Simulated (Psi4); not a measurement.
# GaGeH5 (SMILES [GaH2][GeH3]): a chain of runs

We compute a geometry optimisation (singlet GaGeH5, MP2/def2-SVPD), then a single-point energy (doublet [GaGeH5]+, UMP2/def2-SVPD), then a structure relaxation (doublet [GaGeH5]+, UMP2/def2-SVPD), then a single-point energy (doublet [GaGeH5]−, UMP2/def2-SVPD), then a structure relaxation (doublet [GaGeH5]−, UMP2/def2-SVPD) of GaGeH5. 

Program for the calculation: Psi4 1.11.

## Step 1: The molecule

GaGeH5 has 7 atoms, charge 0, and is taken as a singlet. SMILES: `[GaH2][GeH3]`. The coordinates come from a PBE0-D4/def2-TZVP relaxation. The run starts from this shape.

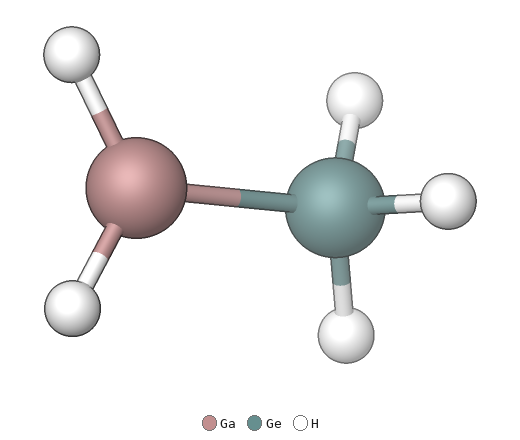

The structure, seen from a chosen angle (gallium pink, germanium teal, hydrogen white).

## Step 2: A geometry optimisation at MP2/def2-SVPD (density fitting, density fitting for correlation) (run 1)

Input file calc.py:

```python
import psi4

psi4.set_memory('1600 MB')
psi4.set_num_threads(1)
psi4.set_output_file('gageh5.out', False)

m = psi4.geometry("""
0 1
Ga    -0.366500    -1.359600     0.111400
Ge     0.277800     0.987900    -0.107400
H      0.529900    -2.354300     0.935000
H     -1.693000    -1.891700    -0.542800
H     -0.307500     1.657300    -1.364600
H     -0.246100     1.779800     1.109100
H      1.805500     1.180600    -0.140600
units angstrom
symmetry c1
""")

psi4.set_options(dict(basis='def2-SVPD', reference='rhf', num_frozen_docc=18))

E = psi4.optimize('mp2')
print(f'total energy {E:.8f} hartree = {E * 27.211386:.5f} eV')
print(m.to_string(dtype='xyz', units='Angstrom'))
```

On the command line:

```sh
python calc.py
```

gageh5.out:

```text
Psi4 1.11 release

gradient() will perform analytic gradient computation.
    SCF Algorithm Type (re)set to DF.

   => Loading Basis Set <=

    Name: DEF2-SVPD
    Role: ORBITAL
    Keyword: BASIS

         ---------------------------------------------------------
                                   SCF
                              RHF Reference
                        1 Threads,   1525 MiB Core
         ---------------------------------------------------------

  ==> Geometry <==

    Molecular point group: c1
    Full point group: C1

    Geometry (in Angstrom), charge = 0, multiplicity = 1:

       Center              X                  Y                   Z               Mass
    ------------   -----------------  -----------------  -----------------  -----------------
         GA          -0.335148631262    -1.222265251426     0.113190273200    68.925573500000
         GE           0.309151368738     1.125234748574    -0.105609726800    73.921177761000
         H            0.561251368738    -2.216965251426     0.936790273200     1.007825032230
         H           -1.661648631262    -1.754365251426    -0.541009726800     1.007825032230
         H           -0.276148631262     1.794634748574    -1.362809726800     1.007825032230
         H           -0.214748631262     1.917134748574     1.110890273200     1.007825032230
         H            1.836851368738     1.317934748574    -0.138809726800     1.007825032230

  Running in c1 symmetry.

  Rotational constants: A =      1.70326  B =      0.07205  C =      0.07092 [cm^-1]
  Rotational constants: A =  51062.44334  B =   2160.13854  C =   2126.16755 [MHz]
  Nuclear repulsion =  294.590144747563386

  Charge       = 0
  Multiplicity = 1
  Electrons    = 68
  Nalpha       = 34
  Nbeta        = 34

  ==> Algorithm <==

  SCF Algorithm Type is DF.
  DIIS enabled.
  MOM disabled.
  Fractional occupation disabled.
  Guess Type is SAD.
  Energy threshold   = 1.00e-10
  Density threshold  = 1.00e-10
  Integral threshold = 1.00e-12

  ==> Primary Basis <==

  Basis Set: DEF2-SVPD
    Blend: DEF2-SVPD
    Number of shells: 48
    Number of basis functions: 116
    Number of Cartesian functions: 124
    Spherical Harmonics?: true
    Max angular momentum: 2

   => Loading Basis Set <=

    Name: (DEF2-SVPD AUX)
    Role: JKFIT
    Keyword: DF_BASIS_SCF

  ==> Integral Setup <==

  DFHelper Memory: AOs need 0.067 GiB; user supplied 1.118 GiB.
  SCF_SUBTYPE=INCORE selected. In-core MEM_DF algorithm will be used.
  Using in-core AOs.

  ==> MemDFJK: Density-Fitted J/K Matrices <==

    J tasked:                   Yes
    K tasked:                   Yes
    wK tasked:                   No
    Memory [MiB]:              1144
    Algorithm:                 Core
    Schwarz Cutoff:           1E-12
    Mask sparsity (%):       2.1700
    Fitting Condition:        1E-10

   => Auxiliary Basis Set <=

  Basis Set: (DEF2-SVPD AUX)
    Blend: DEF2-UNIVERSAL-JKFIT
    Number of shells: 150
    Number of basis functions: 622
    Number of Cartesian functions: 842
    Spherical Harmonics?: true
    Max angular momentum: 5

  Minimum eigenvalue in the overlap matrix is 4.8852004001E-04.
  Reciprocal condition number of the overlap matrix is 7.1996304851E-05.
    Using symmetric orthogonalization.

  ==> Pre-Iterations <==

  SCF Guess: Superposition of Atomic Densities via on-the-fly atomic UHF (no occupation information).

   -------------------------
    Irrep   Nso     Nmo
   -------------------------
     A        116     116
   -------------------------
    Total     116     116
   -------------------------

  ==> Iterations <==

                           Total Energy        Delta E     RMS |[F,P]|

   @DF-RHF iter SAD: -3992.68738492236116   -3.99269e+03   0.00000e+00
   @DF-RHF iter   1: -3998.56735660003551   -5.87997e+00   2.65868e-02 DIIS/ADIIS
   @DF-RHF iter   2: -3999.33978583087355   -7.72429e-01   2.63188e-02 DIIS/ADIIS
   @DF-RHF iter   3: -4000.97904335011117   -1.63926e+00   2.01481e-03 DIIS/ADIIS
   @DF-RHF iter   4: -4000.99272866415004   -1.36853e-02   8.38877e-04 DIIS/ADIIS
   @DF-RHF iter   5: -4000.99513131612684   -2.40265e-03   9.45236e-05 DIIS
   @DF-RHF iter   6: -4000.99527667112034   -1.45355e-04   1.62321e-05 DIIS
   @DF-RHF iter   7: -4000.99528291533761   -6.24422e-06   3.53370e-06 DIIS
   @DF-RHF iter   8: -4000.99528317495742   -2.59620e-07   4.72936e-07 DIIS
   @DF-RHF iter   9: -4000.99528318160083   -6.64340e-09   1.36407e-07 DIIS
   @DF-RHF iter  10: -4000.99528318222747   -6.26642e-10   3.44342e-08 DIIS
   @DF-RHF iter  11: -4000.99528318228840   -6.09361e-11   1.15082e-08 DIIS
   @DF-RHF iter  12: -4000.99528318229704   -8.64020e-12   2.32578e-09 DIIS
   @DF-RHF iter  13: -4000.99528318229977   -2.72848e-12   6.04247e-10 DIIS
   @DF-RHF iter  14: -4000.99528318229750    2.27374e-12   1.01926e-10 DIIS
   @DF-RHF iter  15: -4000.99528318229977   -2.27374e-12   1.90836e-11 DIIS
  Energy and wave function converged.

  ==> Post-Iterations <==

    Orbital Energies [Eh]
    ---------------------

    Doubly Occupied:

       1A   -405.188925     2A   -378.795776     3A    -52.115617
       4A    -48.164933     5A    -46.216942     6A    -46.216759
       7A    -46.216692     8A    -42.506926     9A    -42.503738
[... 7 lines of this table left out ...]
      31A     -0.467868    32A     -0.464219    33A     -0.426943
      34A     -0.367969

    Virtual:

[... 17 lines left out ...]
    Nuclear Repulsion Energy =            294.5901447475633859
[... 17 lines left out ...]
 Dipole X            :          0.4505133           -0.4747123           -0.0241989
[... 82 lines left out ...]
   Convergence cutoff =     1E-06
[... 50 lines left out ...]
	 Singles Energy            =      -0.0000000000000000 [Eh]
[... 3 lines left out ...]
	 Total Energy              =   -4001.4627519097966797 [Eh]
[... 8 lines left out ...]
	 SCS Total Energy          =   -4001.4421077557994977 [Eh]
[... 61 lines left out ...]
	  Convergence Criteria     1.00e-06 *    3.00e-04 *             o    1.20e-03 *             o~
[... 123 lines left out ...]
   @DF-RHF iter   2: -4000.99506519247825   -7.09008e-06   6.44652e-06 DIIS
[... 3 lines left out ...]
   @DF-RHF iter   6: -4000.99506560629288   -3.56522e-10   1.96841e-08 DIIS
[... 3 lines left out ...]
   @DF-RHF iter  10: -4000.99506560631153   -5.00222e-12   1.54571e-10 DIIS
[... 11 lines left out ...]
  @DF-RHF Final Energy: -4000.99506560630880
[... 6 lines left out ...]
    Total Energy =                      -4000.9950656063092538
[... 45 lines left out ...]
  Reference energy  = -4000.995065606308799
[... 30 lines left out ...]
	 Singles Energy            =      -0.0000000000000000 [Eh]
[... 3 lines left out ...]
	 Total Energy              =   -4001.4629459092884645 [Eh]
[... 8 lines left out ...]
	 SCS Total Energy          =   -4001.4421634189325232 [Eh]
[... 61 lines left out ...]
	  Convergence Criteria     1.00e-06 *    3.00e-04 *             o    1.20e-03 *             o
[... 81 lines left out ...]
   @DF-RHF iter   2: -4000.99511166115235   -2.49226e-06   4.47807e-06 DIIS
[... 3 lines left out ...]
   @DF-RHF iter   6: -4000.99511259874771   -1.31831e-09   5.26438e-08 DIIS
[... 3 lines left out ...]
   @DF-RHF iter  10: -4000.99511259878955   -2.27374e-12   1.08863e-10 DIIS
[... 11 lines left out ...]
  @DF-RHF Final Energy: -4000.99511259878727
[... 6 lines left out ...]
    Total Energy =                      -4000.9951125987872729
[... 45 lines left out ...]
  Reference energy  = -4000.995112598787273
[... 30 lines left out ...]
	 Singles Energy            =      -0.0000000000000000 [Eh]
[... 3 lines left out ...]
	 Total Energy              =   -4001.4629328480441472 [Eh]
[... 8 lines left out ...]
	 SCS Total Energy          =   -4001.4421698339729119 [Eh]
[... 61 lines left out ...]
	  Convergence Criteria     1.00e-06 *    3.00e-04 *             o    1.20e-03 *             o
[... 81 lines left out ...]
   @DF-RHF iter   2: -4000.99515477302248   -1.55412e-06   3.48092e-06 DIIS
[... 3 lines left out ...]
   @DF-RHF iter   6: -4000.99515536483023   -5.77074e-10   3.13427e-08 DIIS
[... 3 lines left out ...]
   @DF-RHF iter  10: -4000.99515536485251    3.63798e-12   7.46669e-11 DIIS
[... 14 lines left out ...]
    Nuclear Repulsion Energy =            294.3727713408158593
[... 17 lines left out ...]
 Dipole X            :          0.4532272           -0.4769165           -0.0236892
[... 34 lines left out ...]
             Iter  Converged  Remaining    Residual
[... 27 lines left out ...]
	 Same-Spin Energy          =      -0.1319037664031691 [Eh]
[... 8 lines left out ...]
	 SCS Same-Spin Energy      =      -0.0439679221343897 [Eh]
[... 55 lines left out ...]
	                                 ==> Convergence Check <==
[... 86 lines left out ...]
                           Total Energy        Delta E     RMS |[F,P]|
[... 4 lines left out ...]
   @DF-RHF iter   3: -4000.99515011696849   -1.76487e-09   2.23055e-07 DIIS
[... 3 lines left out ...]
   @DF-RHF iter   7: -4000.99515011769154   -3.63798e-12   2.01879e-09 DIIS
[... 27 lines left out ...]
    Final Occupation by Irrep:
[... 11 lines left out ...]
    Two-Electron Energy =                1875.3241949145176477
[... 17 lines left out ...]
 Dipole Z            :         -0.2592656            0.2462655           -0.0130002
[... 15 lines left out ...]
    Geometry (in Angstrom), charge = 0, multiplicity = 1:

       Center              X                  Y                   Z               Mass
    ------------   -----------------  -----------------  -----------------  -----------------
         GA          -0.335668527513    -1.225654510847     0.112622260316    68.925573500000
         GE           0.309639679844     1.128614857320    -0.104996415346    73.921177761000
         H            0.553019763245    -2.215582542282     0.928338086069     1.007825032230
         H           -1.651332875009    -1.756673791066    -0.536659586699     1.007825032230
         H           -0.272200139955     1.786966900991    -1.356035644394     1.007825032230
         H           -0.211291866831     1.913898587787     1.103161258923     1.007825032230
         H            1.827101614683     1.313635825351    -0.139890808577     1.007825032230

  Nuclear repulsion =  294.432667737473025
  Reference energy  = -4000.995150117689263

  => Iterations <=

             Iter  Converged  Remaining    Residual
  CGR           1          0          1   8.762E-02
  CGR           2          0          1   2.343E-02
  CGR           3          0          1   7.392E-03
  CGR           4          0          1   9.813E-04
  CGR           5          0          1   1.748E-04
  CGR           6          0          1   3.603E-05
  CGR           7          0          1   9.150E-06
  CGR           8          0          1   2.286E-06
  CGR           9          1          0   6.211E-07

    CGRSolver converged.

   => Auxiliary Basis Set <=

  Basis Set: (DEF2-SVPD AUX)
    Blend: DEF2-UNIVERSAL-JKFIT
    Number of shells: 150
    Number of basis functions: 622
    Number of Cartesian functions: 842
    Spherical Harmonics?: true
    Max angular momentum: 5

	-----------------------------------------------------------
	 ==================> DF-MP2 Energies <====================
	-----------------------------------------------------------
	 Reference Energy          =   -4000.9951501176892634 [Eh]
	 Singles Energy            =      -0.0000000000000000 [Eh]
	 Same-Spin Energy          =      -0.1319078018478153 [Eh]
	 Opposite-Spin Energy      =      -0.3358941990818740 [Eh]
	 Correlation Energy        =      -0.4678020009296893 [Eh]
	 Total Energy              =   -4001.4629521186188867 [Eh]
	-----------------------------------------------------------
	 ================> DF-SCS-MP2 Energies <==================
	-----------------------------------------------------------
	 SCS Same-Spin Scale       =       0.3333333333333333 [-]
	 SCS Opposite-Spin Scale   =       1.2000000000000000 [-]
	 SCS Same-Spin Energy      =      -0.0439692672826051 [Eh]
	 SCS Opposite-Spin Energy  =      -0.4030730388982488 [Eh]
	 SCS Correlation Energy    =      -0.4470423061808539 [Eh]
	 SCS Total Energy          =   -4001.4421924238699830 [Eh]
	-----------------------------------------------------------

  -Total Gradient:
     Atom            X                  Y                   Z
    ------   -----------------  -----------------  -----------------
       1       -0.000014669433    -0.000030579205     0.000010574360
       2        0.000018282332     0.000006238017    -0.000028503379
       3        0.000010578845     0.000008515688     0.000006756329
       4       -0.000006935860     0.000010640466    -0.000004322453
       5        0.000010097748     0.000005834851     0.000012030938
       6       -0.000005208522    -0.000011241839     0.000004574549
       7       -0.000012145042     0.000010592179    -0.000001110328

	total time  =          5 seconds =       0.08 minutes

    			-----------------------------------------

    			 OPTKING 3.0: for geometry optimizations

    			        with contributions from

    			-----------------------------------------

	                            ===> Fragment 1 <==

	 Z (Atomic Numbers)          Masses                          Geom
	      31.000000            68.925573         -0.63432159 -2.31615135  0.21282523
	      32.000000            73.921178          0.58513419  2.13277298 -0.19841447
	       1.000000             1.007825          1.04505589 -4.18684421  1.75430473
	       1.000000             1.007825         -3.12056688 -3.31963236 -1.01413964
	       1.000000             1.007825         -0.51438372  3.37687804 -2.56253598
	       1.000000             1.007825         -0.39928376  3.61674416  2.08467265
	       1.000000             1.007825          3.45272166  2.48241194 -0.26435532

	 - Coordinate -           - BOHR/RAD -       - ANG/DEG -
	 R(1,2)           =         4.631319           2.450789
	 R(1,3)           =         2.948891           1.560486
	 R(1,4)           =         2.948531           1.560295
[... 17 lines of this table left out ...]
	 D(4,1,2,7)       =        -2.583560        -148.027089

	        --- Internal Coordinate Step in ANG or DEG, aJ/ANG or AJ/DEG ---
	-------------------------------------------------------------------------------
	           Coordinate      Previous         Force          Change          New
	           ----------      --------        ------          ------        ------
	               R(1,2)       2.45079       -0.00012       -0.00005       2.45074
	               R(1,3)       1.56049       -0.00003        0.00000       1.56049
	               R(1,4)       1.56030       -0.00003        0.00000       1.56030
[... 17 lines of this table left out ...]
	           D(4,1,2,7)    -148.02709        0.00000        0.01985    -148.00724
	-------------------------------------------------------------------------------

	                                 ==> Convergence Check <==

	Measures of convergence in internal coordinates in au.

	Criteria marked as inactive (o), active & met (*), and active & unmet ( ).

	----------------------------------------------------------------------------------------------
	   Step    Total Energy     Delta E     Max Force     RMS Force      Max Disp      RMS Disp
	----------------------------------------------------------------------------------------------
	  Convergence Criteria     1.00e-06 *    3.00e-04 *             o    1.20e-03 *             o
	----------------------------------------------------------------------------------------------
	     5   -4001.46295212   -4.76e-07 *    3.69e-05 *    1.51e-05 o    3.46e-04 *    1.78e-04 o  ~
	----------------------------------------------------------------------------------------------

Next Geometry in Ang
	Fragment 1 (Ang)

	   Ga  -0.3356662381  -1.2255173668   0.1126802011
	   Ge   0.3095503367   1.1287374992  -0.1047935336
	    H   0.5530146288  -2.2156519767   0.9281558819
	    H  -1.6511623811  -1.7567264420  -0.5367903109
	    H  -0.2723401198   1.7866824966  -1.3560515878
	    H  -0.2112091293   1.9143387222   1.1032052832
	    H   1.8270805514   1.3133423947  -0.1398667837

    Final optimized geometry and variables:
    Molecular point group: c1
    Full point group: C1

    Geometry (in Angstrom), charge = 0, multiplicity = 1:

    GA          -0.335668527513    -1.225654510847     0.112622260316
    GE           0.309639679844     1.128614857320    -0.104996415346
    H            0.553019763245    -2.215582542282     0.928338086069
    H           -1.651332875009    -1.756673791066    -0.536659586699
    H           -0.272200139955     1.786966900991    -1.356035644394
    H           -0.211291866831     1.913898587787     1.103161258923
    H            1.827101614683     1.313635825351    -0.139890808577

[set-up sections that repeat, and orbital energies of the middle runs, are left out above]
```

On the terminal:

```text
Optimizer: Optimization complete!
total energy -4001.46295212 hartree = -108885.35295 eV
7
0 1 GaGeH5
Ga                   -0.335668527513    -1.225654510847     0.112622260316
Ge                    0.309639679844     1.128614857320    -0.104996415346
H                     0.553019763245    -2.215582542282     0.928338086069
H                    -1.651332875009    -1.756673791066    -0.536659586699
H                    -0.272200139955     1.786966900991    -1.356035644394
H                    -0.211291866831     1.913898587787     1.103161258923
H                     1.827101614683     1.313635825351    -0.139890808577
```

It took 37 s on 1 thread of Intel Xeon Platinum 8259CL at 2.50GHz (Skylake/Cascade Lake), shared host; peak memory 0.41 GiB.

The path in brief:

| step | energy from the first frame kept (eV) | largest force (eV/Å) |
| --- | --- | --- |
| 0 | 0.0000 | 0.2791 |
| 1 | -0.0053 | 0.0361 |
| 2 | -0.0049 | 0.0727 |
| 3 | -0.0054 | 0.0158 |
| 4 | -0.0054 | 0.0018 |

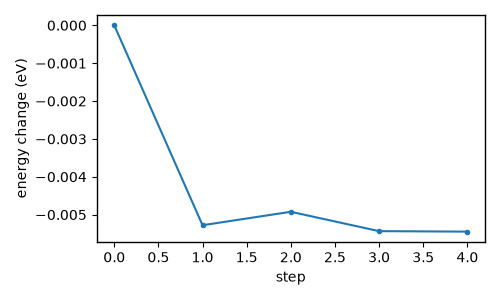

Energy along the run.

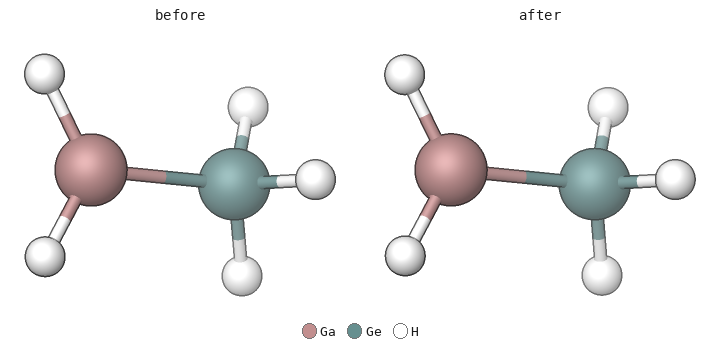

Before and after, at one scale.

After the run. Bond lengths: Ga1–Ge2 2.451 Å, Ga1–H3 1.560 Å, Ga1–H4 1.560 Å, Ge2–H5 1.529 Å, Ge2–H6 1.532 Å, Ge2–H7 1.529 Å. Angles: Ga1–Ge2–H5 112.7°, Ga1–Ge2–H6 109.4°, Ga1–Ge2–H7 112.3°, Ge2–Ga1–H3 120.4°, Ge2–Ga1–H4 120.8°, H5–Ge2–H6 107.2°, H5–Ge2–H7 107.9°, H6–Ge2–H7 107.1°, H3–Ga1–H4 118.8°.

## Step 3: The doublet cation: a single-point energy at UMP2/def2-SVPD (density fitting, density fitting for correlation) (run 2)

Input file input.in:

```
memory 1600 mb

molecule system {
  1 2
  Ga    -0.69356728    -2.57567592     0.20944213
  Ge     0.52588810     1.87324771    -0.20179818
  H      0.98580965    -4.44636872     1.75092196
  H     -3.17981191    -3.57915829    -1.01752303
  H     -0.57363014     3.11735269    -2.56591926
  H     -0.45852882     3.35721940     2.08128955
  H      3.39347569     2.22288673    -0.26773829
  units bohr
  symmetry c1
}

set {
  basis           def2-SVPD
  reference       uhf
  num_frozen_docc 18
}

energy("mp2")
print_variables()
```

On the command line:

```sh
psi4 -n 1 input.in input.out
```

input.out (excerpt; [...] marks lines left out):

```text
[...]
  Running in c1 symmetry.
[...]
  Nuclear repulsion =  294.432702438956255
[...]
  Multiplicity = 2
[...]
  Nalpha       = 34
  Nbeta        = 33
[...]
    Number of basis functions: 116
[...]
   @DF-UHF iter   1: -3998.33717732034847   -5.61890e+00   2.61929e-02 ADIIS/DIIS
[...]
   @DF-UHF iter  21: -4000.61157665627115   -1.31877e-11   6.58049e-09 DIIS
[...]
   @S^2 Observed:                8.370475470E-01
[...]
  @DF-UHF Final Energy: -4000.61157665627115
   => Energetics <=
    Nuclear Repulsion Energy =            294.4327024389562553
    One-Electron Energy =               -6155.5918204963263634
    Two-Electron Energy =                1860.5475414010991244
    Total Energy =                      -4000.6115766562716090
  UHF NO Occupations:
  HONO-2 :   32  A 1.9989445
  HONO-1 :   33  A 1.9568916
[...]
```

Run time: 5.7 s. Hardware: 1 thread of Intel Xeon Platinum 8259CL at 2.50GHz (Skylake/Cascade Lake), shared host; peak memory 0.27 GiB.

(Part 1 of 3 ends here.)
